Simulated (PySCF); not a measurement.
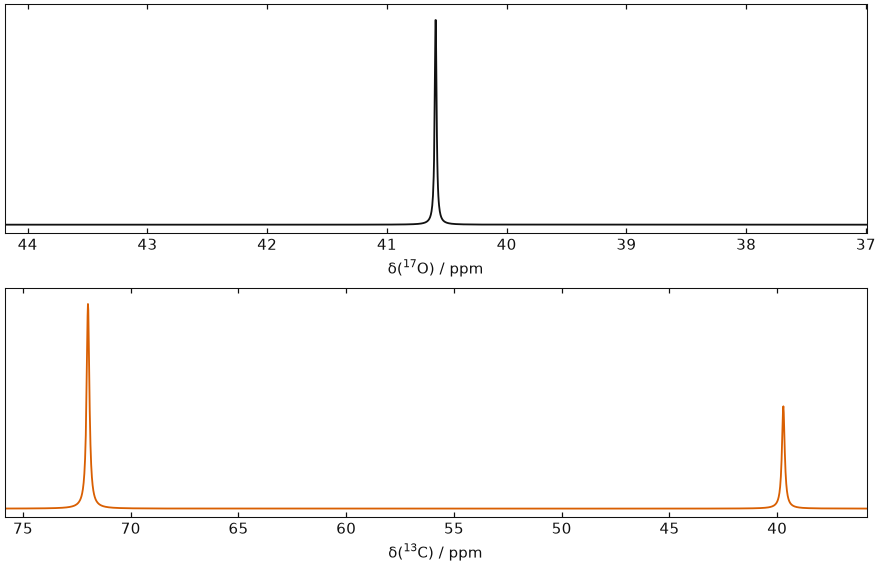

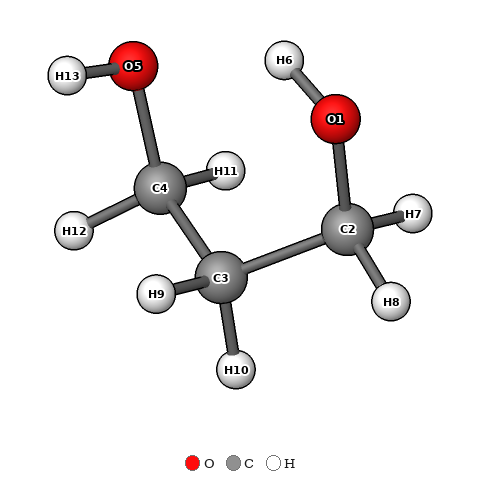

Spectrum and numbered structure of C₃H₈O₂ (1,3‐propanediol), SMILES OCCCO. GIAO shifts, ωB97X-D/pcSseg-2 (IEF-PCM chloroform), PySCF 2.14.0, at a PBE0-D3(BJ)/def2-TZVP geometry (no frequency check), against H₂O for ¹⁷O and TMS for ¹³C computed at the same level (¹⁷O: a single water molecule, while the usual scale starts at liquid water and gives values some tens of ppm lower). fully decoupled, line heights follow the number of nuclei, widths are arbitrary (no quadrupolar broadening); values of one conformer, averaged over nuclei that symmetry or rotation about single bonds exchange, these motions taken as fast; other conformers aren't averaged in.

### Where does the ¹⁷O line lie?

At 40.6 ppm (O1 and O5).

### Assign the ¹³C signals to the numbered atoms.

| δ (ppm) | nuclei | atoms |
| --- | --- | --- |
| 72.0 | 2 | C2, C4 |
| 39.7 | 1 | C3 |

Run time: the wB97X-D/pcSseg-2 NMR shielding run behind this (13 atoms in its input) needed 37 s (wall time) on one thread of Intel Xeon 6975P-C, with a peak memory of 1.3 GiB. The host was shared, so the time is rough.
